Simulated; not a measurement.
AlH4F: geometry relaxation

The run: geometry relaxation of AlH4F. Method and program: RKS B3LYP-D4/def2-SVP.

The input holds or restrains some coordinates. It belongs to a series of runs on one base structure; here: pulled along the bonds that form and break, towards end B.

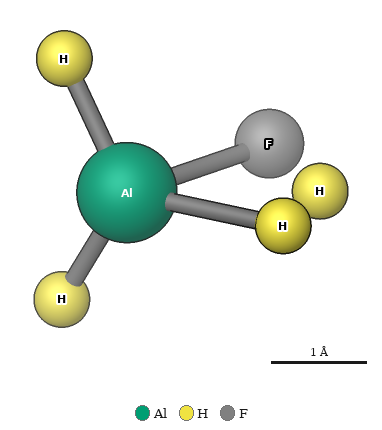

*The starting structure (ball-and-stick view, seen at a tilt). Sticks mark near contacts.*

Bond lengths as drawn: Al–F 1.99 Å and Al–H 1.56 to 1.91 Å.

Input file
```yaml
crystal:
  periodic: [false, false, false]
  atoms:
    - { symbol: Al, position_ang: [0.0, 0.0, 0.0] }
    - { symbol: H, position_ang: [0.0, 0.0, 1.91] }
    - { symbol: H, position_ang: [1.351, 0.0, -0.78] }
    - { symbol: H, position_ang: [-1.351, 0.0, -0.78] }
    - { symbol: F, position_ang: [0.0832, -1.8866, 0.6275] }
    - { symbol: H, position_ang: [0.0446, -1.0119, 1.7645] }
basis:
  gaussian: { orbitals: def2-SVP }
hamiltonian:
  xc: b3lyp
  dispersion: d4
relax:
  f_tol: 0.15
  max_steps: 25
  restrain:
    - { distance: [0, 4], at: 1.69, k: 30.0 }
    - { distance: [5, 1], at: 0.66, k: 30.0 }
    - { distance: [0, 1], at: 2.76, k: 30.0 }
    - { distance: [5, 4], at: 2.12, k: 30.0 }
output:
  orbitals: {}
```

Command:
```bash
dft run input.yaml --threads 1 --pin off --max-ram 2048MiB --backend cpu --events-out ev --progress --plain --runs-dir out
```

Log
```
The last accepted step is kept in [file] (removed where the run ends without a failure and the disk answers)
Engine: dft, x86_64-unknown-linux-gnu
Functional definition: B3LYP
  parameter a0 = 0.2
  parameter ax = 0.72
  parameter ac = 0.81
  exchange = (1 - a0 - ax)*slater_x + ax*b88_x + a0*exact_x
  correlation = (1 - ac)*vwn_rpa_c + ac*lyp_c
533 factors; integrals over basis functions are off by at most 3.9e-4 eV
mean field evaluation 1: about -9371.9418 eV, gradient 3.5e1 eV
mean field evaluation 2: about -9362.6206 eV, gradient 8.3e1 eV
mean field evaluation 4: about -9374.3049 eV, gradient 1.0e0 eV
mean field evaluation 8: about -9374.3087 eV, gradient 4.1e-3 eV
mean field -9374.30871142 eV, -344.4994910099 hartree, gradient 1.3e-5 eV, S^2 0.000000; 0 other end points of the search recorded, 0 dependent functions left out
the calculation of the forces begins
reference -9374.30893554 eV, -344.4994992463 hartree; 13, 13 occupied and 39, 39 virtual orbitals, 533 factors
relax step   1: F+E_penalty+E_count = -9374.41503299 eV  Δ(F+E_penalty+E_count) = +0.000e0 eV  max|allowed force component| = 3.686e0 eV/Å  E_restraint = 21.20412939 eV  max|allowed force component, restraints' pulls added| = 2.459e1 eV/Å  Δτ_max = 0.0000 Å  (21 SCF iters, accepted)
  distance Al 0 - F 4 = 1.9900 Å
  distance H 5 - H 1 = 1.0233 Å
  distance Al 0 - H 1 = 1.9100 Å
  distance H 5 - F 4 = 1.4350 Å
these checks for a lower state are left out or cut short: starts, cluster_reference, orbital_swaps, neighbouring_geometries, increment
533 factors; integrals over basis functions are off by at most 3.1e-4 eV
mean field evaluation 16: about -9374.9540 eV, gradient 1.6e-2 eV
mean field -9374.95852343 eV, -344.5233711609 hartree, gradient 2.9e-5 eV, S^2 0.000000; 0 other end points of the search recorded, 0 dependent functions left out
the calculation of the forces begins
reference -9374.95874993 eV, -344.5233794848 hartree; 13, 13 occupied and 39, 39 virtual orbitals, 533 factors
relax step   2: F+E_penalty+E_count = -9375.05306840 eV  Δ(F+E_penalty+E_count) = -6.380e-1 eV  max|allowed force component| = 4.652e0 eV/Å  E_restraint = 7.74221015 eV  max|allowed force component, restraints' pulls added| = 1.389e1 eV/Å  Δτ_max = 0.1997 Å  (25 SCF iters, accepted)
  distance Al 0 - F 4 = 1.9001 Å
  distance H 5 - H 1 = 0.8334 Å
  distance Al 0 - H 1 = 2.2520 Å
  distance H 5 - F 4 = 1.6912 Å
these checks for a lower state are left out or cut short: starts, cluster_reference, orbital_swaps, neighbouring_geometries, increment
533 factors; integrals over basis functions are off by at most 3.8e-4 eV
mean field -9375.65633958 eV, -344.5490154315 hartree, gradient 3.7e-5 eV, S^2 0.000000; 0 other end points of the search recorded, 0 dependent functions left out
the calculation of the forces begins
reference -9375.65656373 eV, -344.5490236688 hartree; 13, 13 occupied and 39, 39 virtual orbitals, 533 factors
relax step   3: F+E_penalty+E_count = -9375.74799029 eV  Δ(F+E_penalty+E_count) = -6.949e-1 eV  max|allowed force component| = 3.355e0 eV/Å  E_restraint = 1.18337983 eV  max|allowed force component, restraints' pulls added| = 7.179e0 eV/Å  Δτ_max = 0.1948 Å  (25 SCF iters, accepted)
  distance Al 0 - F 4 = 1.7612 Å
  distance H 5 - H 1 = 0.7139 Å
  distance Al 0 - H 1 = 2.5298 Å
  distance H 5 - F 4 = 1.9861 Å
these checks for a lower state are left out or cut short: starts, cluster_reference, orbital_swaps, neighbouring_geometries, increment
533 factors; integrals over basis functions are off by at most 6.2e-4 eV
mean field evaluation 32: about -9376.0187 eV, gradient 3.5e-6 eV
mean field -9376.01872227 eV, -344.5623327498 hartree, gradient 3.5e-6 eV, S^2 0.000000; 0 other end points of the search recorded, 0 dependent functions left out
the calculation of the forces begins
reference -9376.01895035 eV, -344.5623411313 hartree; 13, 13 occupied and 39, 39 virtual orbitals, 533 factors
relax step   4: F+E_penalty+E_count = -9376.10906600 eV  Δ(F+E_penalty+E_count) = -3.611e-1 eV  max|allowed force component| = 2.352e0 eV/Å  E_restraint = 0.04177853 eV  max|allowed force component, restraints' pulls added| = 1.335e0 eV/Å  Δτ_max = 0.1942 Å  (24 SCF iters, accepted)
  distance Al 0 - F 4 = 1.6717 Å
  distance H 5 - H 1 = 0.7049 Å
  distance Al 0 - H 1 = 2.7394 Å
  distance H 5 - F 4 = 2.1167 Å
these checks for a lower state are left out or cut short: starts, cluster_reference, orbital_swaps, neighbouring_geometries, increment
533 factors; integrals over basis functions are off by at most 5.3e-4 eV
mean field -9376.09037449 eV, -344.5649659203 hartree, gradient 2.6e-5 eV, S^2 0.000000; 0 other end points of the search recorded, 0 dependent functions left out
the calculation of the forces begins
reference -9376.09059994 eV, -344.5649742054 hartree; 13, 13 occupied and 39, 39 virtual orbitals, 533 factors
relax step   5: F+E_penalty+E_count = -9376.18092306 eV  Δ(F+E_penalty+E_count) = -7.186e-2 eV  max|allowed force component| = 2.011e0 eV/Å  E_restraint = 0.04144039 eV  max|allowed force component, restraints' pulls added| = 7.546e-1 eV/Å  Δτ_max = 0.1197 Å  (20 SCF iters, accepted)
  distance Al 0 - F 4 = 1.6791 Å
  distance H 5 - H 1 = 0.7099 Å
  distance Al 0 - H 1 = 2.7474 Å
  distance H 5 - F 4 = 2.1191 Å
these checks for a lower state are left out or cut short: starts, cluster_reference, orbital_swaps, neighbouring_geometries, increment
533 factors; integrals over basis functions are off by at most 5.3e-4 eV
mean field -9376.14891715 eV, -344.5671173232 hartree, gradient 2.2e-5 eV, S^2 0.000000; 0 other end points of the search recorded, 0 dependent functions left out
the calculation of the forces begins
reference -9376.14914454 eV, -344.5671256798 hartree; 13, 13 occupied and 39, 39 virtual orbitals, 533 factors
relax step   6: F+E_penalty+E_count = -9376.23918060 eV  Δ(F+E_penalty+E_count) = -5.826e-2 eV  max|allowed force component| = 5.031e-1 eV/Å  E_restraint = 0.12485865 eV  max|allowed force component, restraints' pulls added| = 2.114e0 eV/Å  Δτ_max = 0.1531 Å  (21 SCF iters, rejected (line search))
  distance Al 0 - F 4 = 1.6863 Å
  distance H 5 - H 1 = 0.7505 Å
  distance Al 0 - H 1 = 2.7516 Å
  distance H 5 - F 4 = 2.1268 Å
these checks for a lower state are left out or cut short: starts, cluster_reference, orbital_swaps, neighbouring_geometries, increment
533 factors; integrals over basis functions are off by at most 5.3e-4 eV
mean field -9376.12767025 eV, -344.5663365142 hartree, gradient 1.7e-5 eV, S^2 0.000000; 0 other end points of the search recorded, 0 dependent functions left out
the calculation of the forces begins
reference -9376.12789593 eV, -344.5663448078 hartree; 13, 13 occupied and 39, 39 virtual orbitals, 533 factors
relax step   7: F+E_penalty+E_count = -9376.21827806 eV  Δ(F+E_penalty+E_count) = -3.735e-2 eV  max|allowed force component| = 1.641e0 eV/Å  E_restraint = 0.05491863 eV  max|allowed force component, restraints' pulls added| = 6.957e-2 eV/Å  Δτ_max = 0.0415 Å  (21 SCF iters, accepted)
```

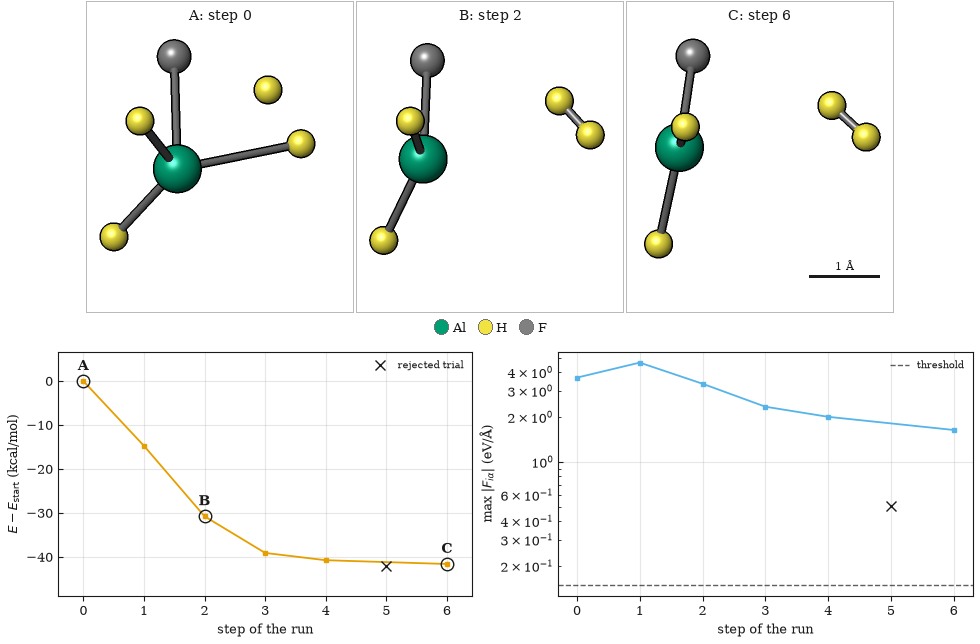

*Frames of the restrained relaxation (ball-and-stick view, seen at a tilt) above the curves, on which the letters mark them (the first geometry is step 0 here and step 1 in the log).*

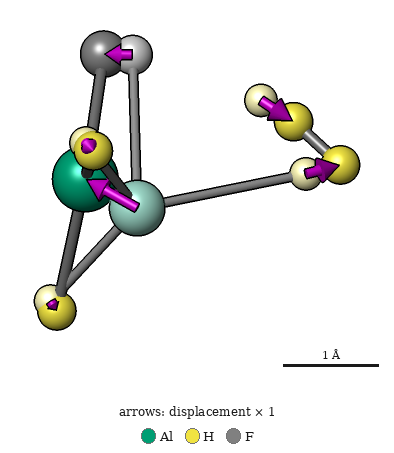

*Start (faint) and end (solid) with the displacements as pink arrows, at true length (ball-and-stick view, seen at a tilt). The two geometries are laid on each other by the best rigid fit.*

Al1 moves most after the best rigid fit: 0.64 Å. Largest moves by element: Al 0.64 Å, H 0.42 Å, F 0.31 Å. Distances before and after: Al1–H2 1.910 → 2.758 Å, Al1–F5 1.990 → 1.685 Å, H2–H6 1.023 → 0.720 Å, Al1–H3 1.560 → 1.571 Å. New bonds form: H2–H6 (1.02 → 0.72 Å). Among the angles that change: H3–Al1–F5 97.0° → 116.8°, H4–Al1–F5 101.2° → 116.7°, H3–Al1–H4 120.0° → 126.5°. Over 6 geometry steps the energy falls by 41.6 kcal/mol. Largest force component: 3.7 eV/Å at the start, 1.6 eV/Å at the end. The line search rejected the trial step at point 5 (counted from 0) and went back. (Atoms are counted from 1 in the order of the input.)

```
  distance Al 0 - F 4 = 1.6848 Å
  distance H 5 - H 1 = 0.7196 Å
  distance Al 0 - H 1 = 2.7576 Å
  distance H 5 - F 4 = 2.1286 Å
533 factors; integrals over basis functions are off by at most 5.3e-4 eV
mean field -9376.12767025 eV, -344.5663365142 hartree, gradient 1.7e-5 eV, S^2 0.000000; 1 other end points of the search recorded, 0 dependent functions left out
the calculation of the forces begins
reference -9376.12789593 eV, -344.5663448078 hartree; 13, 13 occupied and 39, 39 virtual orbitals, 533 factors
Total energy: -9376.21850374 eV, -344.5696745834 hartree
Atom 0 at     0.021697    -0.479083    -0.412317 Å, force     0.006901    -0.197223     0.190932 eV/Å
Atom 1 at     0.012776    -0.030099     2.308471 Å, force    -0.027816     1.640625     0.678270 eV/Å
Atom 2 at     1.411701     0.167024    -0.758663 Å, force     0.041595     0.016349    -0.016582 eV/Å
Atom 3 at    -1.393546     0.120181    -0.737423 Å, force    -0.048291     0.019135    -0.021051 eV/Å
Atom 4 at     0.051393    -1.991048     0.330455 Å, force     0.000676     0.033933    -0.273844 eV/Å
Atom 5 at     0.023779    -0.685476     2.011476 Å, force     0.026936    -1.512819    -0.557725 eV/Å
Dipole moment:    -0.004445     0.251491    -0.075114 e Å
```

Trajectory as extended XYZ (Å, eV, eV/Å), 7 frames, from step=1 to step=7
```
6
Properties=species:S:1:pos:R:3:forces:R:3 step=1 energy=-9374.41503
Al    0.0000    0.0000    0.0000    0.1905  -3.6865   0.2296
H     0.0000    0.0000    1.9100    0.0483  -1.0582  -0.0911
H     1.3510    0.0000   -0.7800    0.4370   0.8490   0.2244
H    -1.3510    0.0000   -0.7800   -0.4558   0.7345   0.2864
F     0.0832   -1.8866    0.6275   -0.1661   1.8699   0.5278
H     0.0446   -1.0119    1.7645   -0.0538   1.2912  -1.1772
6
Properties=species:S:1:pos:R:3:forces:R:3 step=2 energy=-9375.05307
Al    0.0040   -0.1047   -0.1530    0.1520  -4.6520   1.0190
H     0.0029   -0.0656    2.0986    0.0235  -0.5302  -0.1056
H     1.3688    0.0098   -0.7870    1.0365   1.0048  -0.1351
H    -1.3678    0.0082   -0.7855   -0.9711   0.8683  -0.0208
F     0.0819   -1.8834    0.5105   -0.1918   2.1629  -0.7920
H     0.0381   -0.8629    1.8584   -0.0492   1.1462   0.0346
6
Properties=species:S:1:pos:R:3:forces:R:3 step=3 energy=-9375.74799
Al    0.0079   -0.2467   -0.2862    0.0644  -3.3550   0.6274
H     0.0037   -0.0809    2.2381   -0.0964   2.1637   0.8197
H     1.3969    0.0344   -0.7926    0.9886   0.9435  -0.1913
H    -1.3934    0.0294   -0.7879   -0.8723   0.7815  -0.0693
F     0.0792   -1.8805    0.3677   -0.1669   1.2966  -0.5193
H     0.0335   -0.7543    2.0030    0.0826  -1.8302  -0.6672
6
Properties=species:S:1:pos:R:3:forces:R:3 step=4 energy=-9376.10907
Al    0.0072   -0.4087   -0.3935    0.2264   0.0240  -0.4831
H     0.0033   -0.0601    2.3236   -0.1040   2.3521   0.8963
H     1.4939    0.1133   -0.8056   -0.7095   0.0683   0.1838
H    -1.4778    0.0911   -0.7899    0.5623   0.0429   0.1848
F     0.0684   -1.9144    0.3302   -0.0725  -0.3228  -0.0170
H     0.0329   -0.7198    2.0772    0.0972  -2.1645  -0.7648
6
Properties=species:S:1:pos:R:3:forces:R:3 step=5 energy=-9376.18092
Al    0.0185   -0.4975   -0.3849   -0.0153   0.3200  -0.2173
H     0.0462   -0.0481    2.3254    0.1297   2.0111   0.9473
H     1.4068    0.1879   -0.7713   -0.1926  -0.1742   0.1288
H    -1.3984    0.1403   -0.7701    0.2455  -0.2163   0.1548
F     0.0602   -2.0073    0.3486   -0.0383  -0.0507  -0.2072
H    -0.0054   -0.6738    1.9942   -0.1290  -1.8900  -0.8064
6
Properties=species:S:1:pos:R:3:forces:R:3 step=6 energy=-9376.23918 accepted=F
Al    0.0133   -0.4599   -0.4189    0.0556  -0.2031   0.1048
H    -0.0461   -0.0303    2.2983   -0.0419   0.5031   0.1887
H     1.4267    0.1570   -0.7893   -0.1513  -0.0188   0.0464
H    -1.4098    0.1304   -0.7818    0.1084  -0.0168   0.0477
F     0.0420   -1.9611    0.3486    0.0029   0.0513  -0.3134
H     0.1018   -0.7346    2.0851    0.0263  -0.3158  -0.0741
6
Properties=species:S:1:pos:R:3:forces:R:3 step=7 energy=-9376.21828
Al    0.0217   -0.4791   -0.4123    0.0069  -0.1972   0.1909
H     0.0128   -0.0301    2.3085   -0.0278   1.6406   0.6783
H     1.4117    0.1670   -0.7587    0.0416   0.0163  -0.0166
H    -1.3935    0.1202   -0.7374   -0.0483   0.0191  -0.0211
F     0.0514   -1.9910    0.3305    0.0007   0.0339  -0.2738
H     0.0238   -0.6855    2.0115    0.0269  -1.5128  -0.5577
```

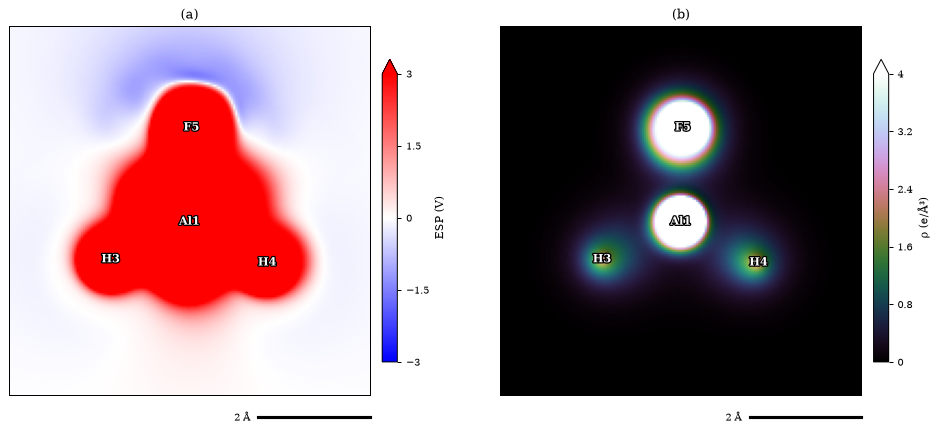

*(a) molecular electrostatic potential; (b) electron density on the plane of atoms H4, Al1 and F5.*

The section cuts through Al, H and F sites. Al–F (1.68 Å): ρ is about 0.75 e/Å³ halfway. Al–H (1.57 Å): ρ at the midpoint is about 0.56 e/Å³.

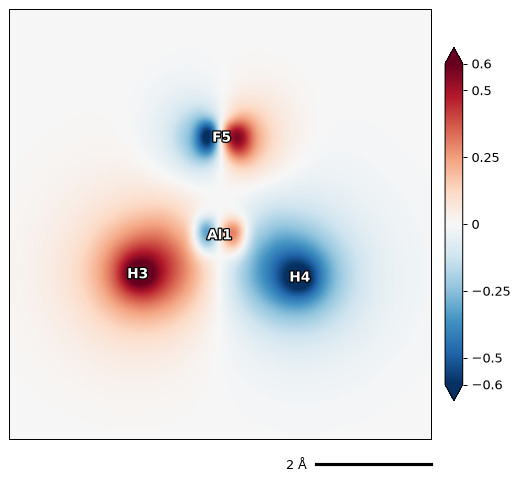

*The HOMO on the plane of atoms H4, Al1 and F5 (values in Å⁻³ᐟ²; the overall sign is arbitrary).*

Its weight (Hirshfeld) is mainly on Al1 (30 %), H3 (30 %) and H4 (30 %). Its energy is −8.52 eV.

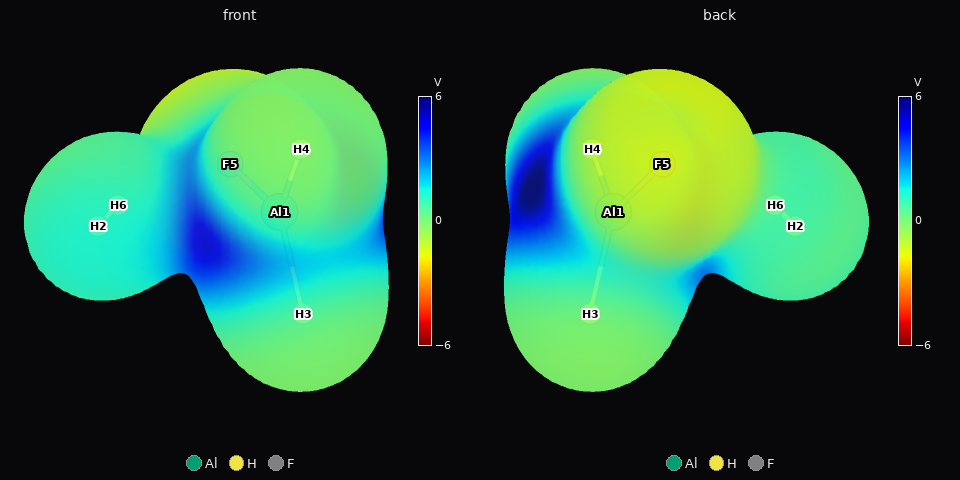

*The molecular electrostatic potential painted on the density surface at 0.004 e/bohr³, seen at a tilt and from behind; red is negative and blue positive.*

Key numbers

| quantity | value |
| --- | --- |
| outcome | converged under the restraints of the input |
| total energy | −9376.2185 eV |
| mean-field energy | −9376.1279 eV |
| largest force (length of the vector) at the end, held atoms and coordinates included | 1.776 eV/Å |
| hardware | 1 thread of Intel Xeon @ 2.50GHz (Skylake/Cascade Lake), 32 GiB of memory available, shared host |
| wall time | 9.8 s |
| peak memory | 0.12 GiB |
